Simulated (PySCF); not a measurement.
**doublet CHClO+ at 6 levels**

We compute a comparison of 6 runs (UB2PLYP/STO-3G, UPBE/STO-3G, USVWN5/STO-3G, NEVPT2(3,3)/STO-3G, UCCSD(T)/STO-3G, FCI/STO-3G) of doublet CHClO+. The job is set up through a Python script.

Program for the calculation: PySCF 2.14.0.

12 further runs of the same task are left out: 6 that didn't finish, 6 set aside as unsound or not needed.

**1. The structure to begin with**

CHClO+ has 4 atoms, charge +1, and is taken as a doublet. SMILES of the parent species: `O=CCl`. Geometry: relaxed at GFN2-xTB. That shape belongs to the parent species and isn't relaxed for this state.

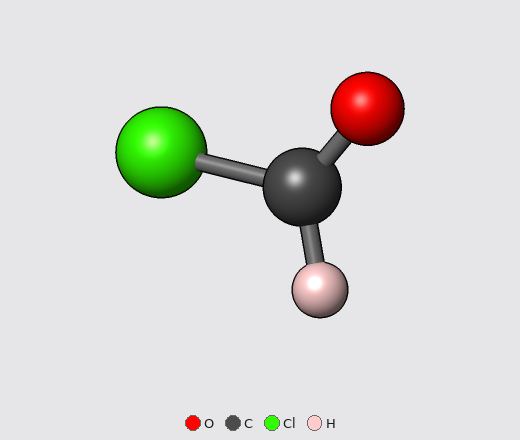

Viewed from a chosen angle; oxygen red, carbon dark grey, chlorine green, hydrogen pink.

**2. The energy at UB2PLYP/STO-3G (run 1)**

Input file geometry.xyz:

```xyz
4

O     -0.923480     0.247020     0.870470
C     -0.159410     0.075880    -0.012440
Cl     1.389520    -0.680720     0.203440
H     -0.306630     0.357830    -1.061480
```

Input file job.py:

```python
from pyscf import gto, dft, mp

system = gto.M(
    atom='geometry.xyz',
    max_memory=1860,
    basis='sto-3g',
    spin=1,
    verbose=3,
    charge=1,
)

mf = dft.UKS(system, xc='0.53*HF + 0.47*B88, 0.73*LYP')
mf.grids.level = 5
mf.conv_tol = 1e-10
mf.kernel()
if not mf.converged:
    mf = mf.newton().run(mf.mo_coeff, mf.mo_occ)

pt = mp.MP2(mf, frozen=7).run()
e_final = mf.e_tot + 0.27 * pt.e_corr
print('PT2 part  %.8f' % (0.27 * pt.e_corr))
print('E = %.10f Eh' % e_final)
```

On the command line:

```
$ OMP_NUM_THREADS=1 python job.py
```

The log of the run:

```text
WARN: HOMO -0.329990217074698 >= LUMO -0.329990217074699

converged SCF energy = -566.852975189458  <S^2> = 0.77425337  2S+1 = 2.0241081
E(UMP2) = -567.010726425742  E_corr = -0.15775123628426
E(SCS-UMP2) = -567.010101764791  E_corr = -0.157126575333105
PT2 part  -0.04259283
E = -566.8955680233 Eh
```

Run time: 5.7 s. Hardware: 1 thread of Arm Neoverse V1, shared host; peak memory 0.21 GiB.

**3. A single-point energy at UPBE/STO-3G (run 2)**

Input file input.py:

```python
from pyscf import gto, dft

mol = gto.Mole()
mol.atom = [
    ('O', (-0.923480, 0.247020, 0.870470)),
    ('C', (-0.159410, 0.075880, -0.012440)),
    ('Cl', (1.389520, -0.680720, 0.203440)),
    ('H', (-0.306630, 0.357830, -1.061480)),
]
mol.max_memory = 1860
mol.basis = 'sto-3g'
mol.spin = 1
mol.charge = 1
mol.verbose = 3
mol.build()

myscf = dft.UKS(mol, xc='pbe')
myscf.conv_tol = 1e-10
myscf.grids.level = 5
myscf.kernel()
if not myscf.converged:
    myscf = myscf.newton().run(myscf.mo_coeff, myscf.mo_occ)

e_final = myscf.e_tot
print('E = %.10f Eh' % e_final)
```

On the command line:

```
$ OMP_NUM_THREADS=1 python input.py
```

The log of the run:

```text
WARN: HOMO -0.301366372603415 >= LUMO -0.301366372603414

SCF not converged.
SCF energy = -566.884840970747 after 50 cycles  <S^2> = 0.75523449  2S+1 = 2.0052277
converged SCF energy = -566.884840974688  <S^2> = 0.75523512  2S+1 = 2.0052283
E = -566.8848409747 Eh
```

It took 9.6 s on 1 thread of Arm Neoverse V1, shared host; peak memory 0.39 GiB.

Runs 3 to 5 aren't shown in full; the table further down has their settings and results.

**4. The energy at FCI/STO-3G (run 6)**

Input file job.py:

```python
from pyscf import gto, scf, mcscf

mol = gto.M(
    atom='''
O     -1.745124     0.466800     1.644950
C     -0.301241     0.143392    -0.023508
Cl     2.625812    -1.286374     0.384446
H     -0.579447     0.676201    -2.005906
''',
    max_memory=1860,
    verbose=3,
    basis='sto-3g',
    spin=1,
    charge=1,
    unit='bohr',
)

mf = scf.ROHF(mol)
mf.conv_tol = 1e-10
mf.kernel()
if not mf.converged:
    mf = mf.newton().run(mf.mo_coeff, mf.mo_occ)

cas = mcscf.CASCI(mf, mf.mo_coeff.shape[-1] - 7, (mol.nelec[0] - 7, mol.nelec[1] - 7))  # full CI above the frozen core
cas.fix_spin_(ss=0.75)
cas.kernel()
etot = cas.e_tot
print(f'total energy: {etot:.8f} hartree')
```

On the command line:

```
$ OMP_NUM_THREADS=1 python job.py
```

The log of the run:

```text
converged SCF energy = -566.047598682736
CASCI E = -566.194807594583  E(CI) = -68.6674585123845  S^2 = 0.7500000
total energy: -566.19480759 hartree
```

Run time: 47 s. Hardware: 1 thread of Arm Neoverse V1, shared host; peak memory 0.32 GiB.

**5. All runs side by side**

```csv
run,level,frozen core orbitals,integration grid,energy (Eh),HOMO energy (eV),LUMO energy (eV),⟨S²⟩,wall time
1,UB2PLYP/STO-3G,7,5,-566.895568,-17.54,-10.96,0.774,5.7 s
2,UPBE/STO-3G,–,5,-566.884841,-14.87,-14.79,0.755,9.6 s
3,USVWN5/STO-3G,–,5,-564.782666,-14.94,-14.92,0.754,6.3 s
4,"NEVPT2(3,3)/STO-3G",–,–,-566.166256,–,–,–,0.9 s
5,UCCSD(T)/STO-3G,7,–,-566.193411,-19.69,-6.52,0.825,0.9 s
6,FCI/STO-3G,7,–,-566.194808,–,–,–,47 s
```

**6. What came out**

| quantity | value |
| --- | --- |
| run 6: total energy | -566.19481 Eh |
| run 6: correlation energy (7 core orbitals frozen) | -147.2 mEh |

In words: Against full CI in this basis: UCCSD(T) +1.4 mEh. Totals of different functionals can't be ranked against each other. In runs 1, 2, 3, 4, 5, 6 the basis is minimal, so the values are rough. All runs together took 71 s, the longest 47 s.
